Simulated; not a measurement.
# CH7ClFNSi2 (SMILES N[SiH]([SiH3])C(F)Cl): what the fields show

```xyz
13

N    -1.0349   -1.2579    1.0267
Si   -0.0159    0.0905    0.6665
Si    1.8277   -0.6760   -0.5724
C    -0.8626    1.4333   -0.4281
F    -1.0277    0.9392   -1.7015
Cl   -2.4868    1.8385    0.2720
H    -1.2064   -1.9514    0.3044
H    -1.8762   -1.1040    1.5776
H     0.3538    0.7899    1.9296
H     2.5664    0.4813   -1.1595
H     1.3419   -1.5470   -1.6834
H     2.7646   -1.4634    0.2817
H    -0.3237    2.3923   -0.4987
```

Level of theory: RKS B3LYP-D4/def2-SVP.

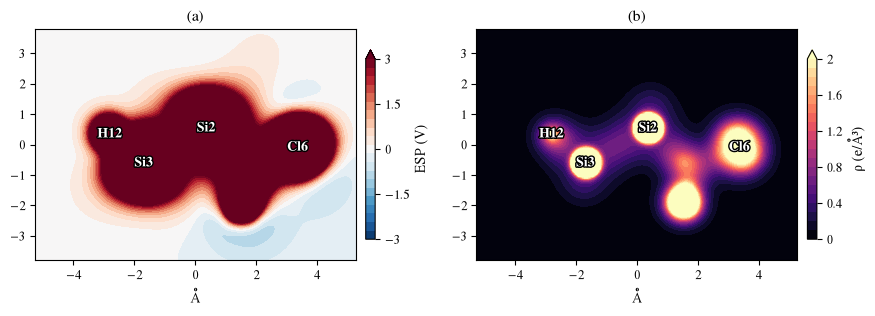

Figure 1. (a) electrostatic potential; (b) electron density on the plane of atoms Si2, Si3 and H12.

Question: Interpret the plot.

Answer:
- Atoms in the plane: Si, Cl and H.
- Si–Si (2.35 Å): the density is about 0.66 e/Å³ at the midpoint.
- In this plane, outside the dense part of the molecule, the potential is most negative (−0.8 V) near F5, which lies off the plane.

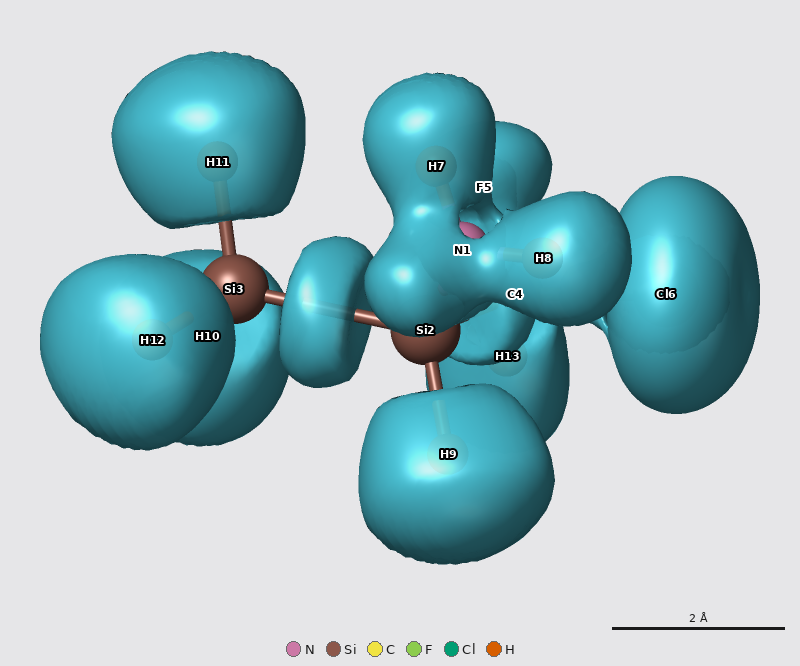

Figure 2. Isosurface of the ELF at 0.75 (cyan), seen from one side. Core shells and regions of very low density are left out.

Question: Identify the bonds, lone pairs and shells in this picture.

Answer: At this value the surface marks out one region between bonded Si–Si atoms (shared pairs), five regions around hydrogen nuclei, one region on Cl in which the atom's valence shell and bonds are merged, one region on F in which the atom's valence shell and bonds are merged and one joined region spread over several atoms (H, N), in which their bonds and any lone pairs are merged.


C–F (1.38 Å): the ELF peaks at about 0.85 between the atoms (a polar covalent bond). Si–N (1.73 Å): the ELF peaks at about 0.90 between the atoms, as expected for a shared but strongly polarised pair.

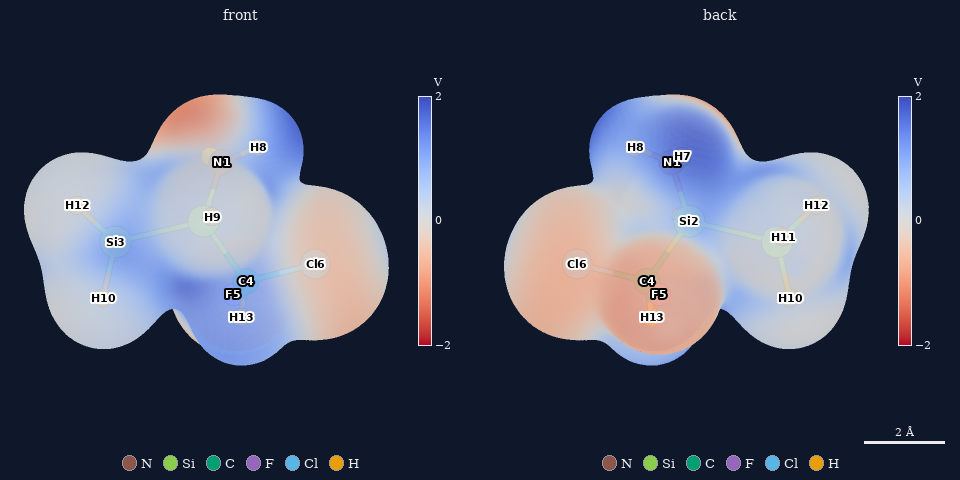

Figure 3. The molecular electrostatic potential painted on the density surface at 0.002 e/bohr³, seen from the front and from behind; the colour scale runs from red (negative) to blue (positive).

Question: Where is the surface potential most negative and most positive?

Answer: The most negative region (about −1.0 V) lies over N1, the most positive (about +1.7 V) over H7 and H8. Cl6 shows a σ-hole: about +0.2 V at the tip opposite its bond, against about −0.3 V on its flanks. N1 is a likely acceptor of a hydrogen bond.

Timing: the B3LYP-D4/def2-SVP relaxation behind this (13 atoms in its input) needed 36 s on 2 threads of AMD EPYC 9R45 (Zen 5), with a peak memory of 0.37 GiB. Launch command: `dft run input.yaml --threads 2 --pin off --max-ram 3072MiB --backend cpu --events-out ev --progress --plain --runs-dir out`. The host was shared, so the time is rough. The program was a development build.
